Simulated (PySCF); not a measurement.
C₂H₈O₃Si₂: NMR shielding calculation

- system: C₂H₈O₃Si₂
- method: GIAO PBE0/6-31++G** NMR shielding, non-relativistic, gas phase (PySCF 2.14.0)

The geometry comes from this level: GFN2-xTB. It belongs to a series of runs on one base structure; here: PBE0/6-31++G**; aux def2-qzvpp-jkfit; conv 1e-07. Figures and captions count atoms from 1; the log counts them from 0 in places.

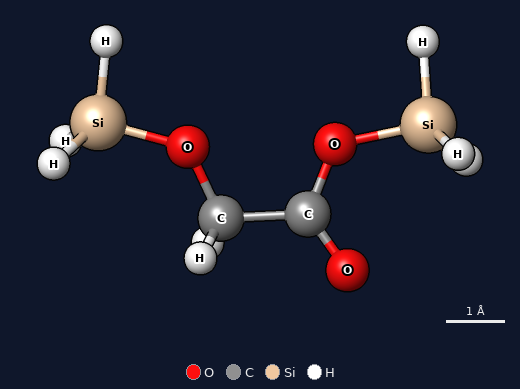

Figure 1. The structure (ball-and-stick view, seen on its broad side).

### Results in brief

- outcome: converged
- total energy: −885.125096 hartree
- HOMO: −8.14 eV
- LUMO: −0.41 eV
- dipole moment: 1.47 D
- isotropic shielding, O: −41.0 to 330.0 ppm
- isotropic shielding, C: 32.2 to 133.6 ppm
- isotropic shielding, Si: 424.3 to 428.5 ppm
- isotropic shielding, H: 26.7 to 27.5 ppm
- hardware: 1 CPU thread, shared host
- wall time: 22 s
- peak memory: 0.76 GiB

Settings noted for this run: PBE0/6-31++G**; aux def2-qzvpp-jkfit; conv 1e-07.

### Input file
```
{"job": {"kind": "nmr", "xc": "PBE0", "basis": "6-31++G**", "pop": false, "scf": {"aux": "def2-qzvpp-jkfit", "conv": 1e-07}}, "charge": 0, "multiplicity": 1}
O      1.148114    -1.000400     1.639046
C      0.641421    -0.524568     0.656767
C     -0.851776    -0.248943     0.556122
O     -1.158808     0.483572    -0.575381
Si    -2.603771     0.984207    -1.117706
O      1.313668    -0.211947    -0.423670
Si     2.956988    -0.442227    -0.566845
H     -1.160719     0.274405     1.470575
H     -1.361933    -1.223082     0.549469
H     -3.486981    -0.155496    -1.385612
H     -2.162520     1.686657    -2.308174
H     -3.264892     1.839089    -0.126492
H      3.636045     0.368572     0.436767
H      3.105167     0.040260    -1.931439
H      3.245584    -1.862109    -0.400996
```

The first line tells a small driver script what to run in PySCF; the rest is the geometry in Å.

Command:
```bash
OMP_NUM_THREADS=1 python <driver script> task.json out
```

### The program's output
```
final grid: 122872 points
cycle   1  E = -884.9154826512  dE =  1.059e+00  |g| = 1.049e+00  |ddm| = 4.575e+00
cycle   2  E = -884.5097315624  dE =  4.058e-01  |g| = 1.796e+00  |ddm| = 3.817e+00
cycle   3  E = -885.1164181885  dE = -6.067e-01  |g| = 2.101e-01  |ddm| = 2.743e+00
cycle   4  E = -885.1228593271  dE = -6.441e-03  |g| = 1.087e-01  |ddm| = 3.728e-01
cycle   5  E = -885.1250476551  dE = -2.188e-03  |g| = 1.531e-02  |ddm| = 1.231e-01
cycle   6  E = -885.1250885375  dE = -4.088e-05  |g| = 6.376e-03  |ddm| = 2.660e-02
cycle   7  E = -885.1250956297  dE = -7.092e-06  |g| = 1.217e-03  |ddm| = 7.541e-03
cycle   8  E = -885.1250959378  dE = -3.081e-07  |g| = 4.255e-04  |ddm| = 2.363e-03
cycle   9  E = -885.1250959798  dE = -4.199e-08  |g| = 6.227e-05  |ddm| = 7.845e-04
converged SCF energy = -885.1250959798

GIAO shielding tensors (ppm)
atom      isotropic    diamagn.    paramagn.     s11        s22        s33       span
  0 O      -40.979     394.723    -435.702   -257.986   -176.084    311.134    569.120
  1 C       32.193     247.332    -215.139    -51.898     56.136     92.341    144.240
  2 C      133.559     250.125    -116.566    110.199    118.085    172.393     62.194
  3 O      330.006     369.376     -39.371    298.817    333.065    358.135     59.318
  4 Si     424.261     886.832    -462.571    384.386    388.527    499.870    115.484
  5 O      171.469     383.459    -211.990     28.108    217.772    268.527    240.419
  6 Si     428.528     883.933    -455.406    399.464    408.599    477.520     78.056
  7 H       27.443      30.397      -2.954     22.957     27.300     32.073      9.116
  8 H       27.492      30.107      -2.614     23.320     27.298     31.859      8.538
  9 H       26.786      30.445      -3.659     23.672     25.043     31.643      7.972
 10 H       26.789      30.897      -4.108     22.928     25.537     31.903      8.975
 11 H       26.800      30.037      -3.237     23.647     25.044     31.709      8.062
 12 H       26.726      29.615      -2.889     23.452     25.152     31.574      8.122
 13 H       26.999      30.119      -3.120     23.417     26.051     31.528      8.110
 14 H       26.731      29.447      -2.716     23.473     25.205     31.515      8.042
```

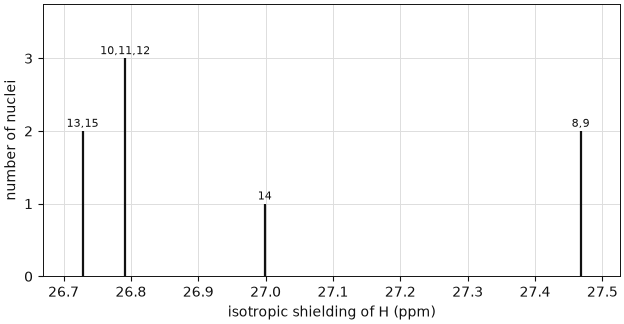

Figure 2. Isotropic shieldings of the hydrogen nuclei in this fixed geometry, labelled by atom number; shielding grows to the right, so chemical shift grows to the left. The least shielded is H13 (26.7 ppm), the most shielded H9 (27.5 ppm).

Hardware: one thread of Intel Xeon Platinum 8488C. The machine was shared with other jobs.
